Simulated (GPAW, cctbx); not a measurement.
# How the k-point mesh changes the density of Cu₂S

Cu₂S, cubic, space group Fm3̄m (No. 225), a = 5.600 Å. Three structure factors of the conventional cell, by PBE in GPAW, with meshes from 3 × 3 × 3 to 6 × 6 × 6 at a cutoff of 450 eV. The cell and the atoms were relaxed with PBE first.

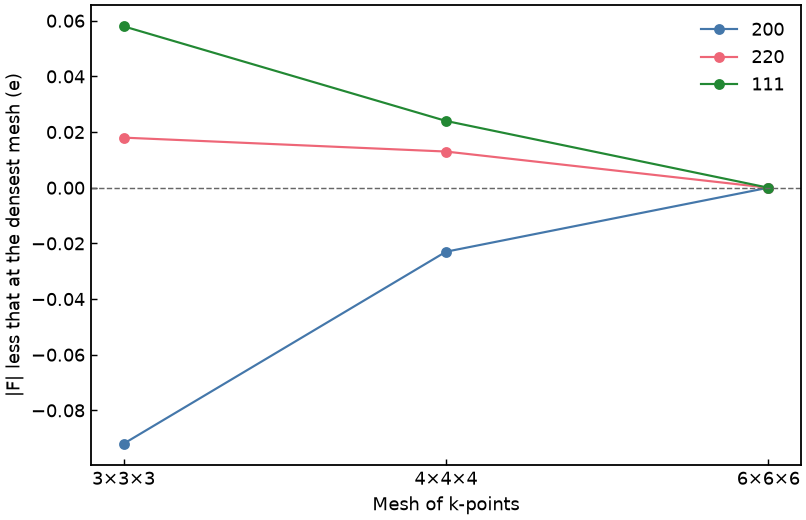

At 3 × 3 × 3 the worst of the three is off by 0.092 e from the last run. From 4 × 4 × 4 on, all three stay within 0.05 e of it. Bonding changes these structure factors by 1.01, 0.99 and 0.48 e.

Unless a measurement is named, the values are calculated.

What the underlying runs cost (Cu2S), on shared hosts:

| program | run | level | atoms | k-mesh | cutoff | hardware | runs | wall time |
| --- | --- | --- | --- | --- | --- | --- | --- | --- |
| GPAW | SCF and density | PBE | 3 | 6×6×6 | 450 eV | 4 MPI ranks of Arm Neoverse V2 | 1 | 4.6 s |
| cctbx | structure factors | – | – | – | – | 1 thread of Arm Neoverse V2 | 3 | 0.22 to 0.24 s each |
| GPAW | SCF and density | PBE | 3 | 4×4×4 | 450 eV | 4 MPI ranks of Arm Neoverse V2 | 1 | 4.1 s |
| GPAW | SCF and density | PBE | 3 | 3×3×3 | 450 eV | 4 MPI ranks of Arm Neoverse V2 | 1 | 4.1 s |

Each time is that of one step. Some steps read the files of earlier runs, which need not all be listed here.
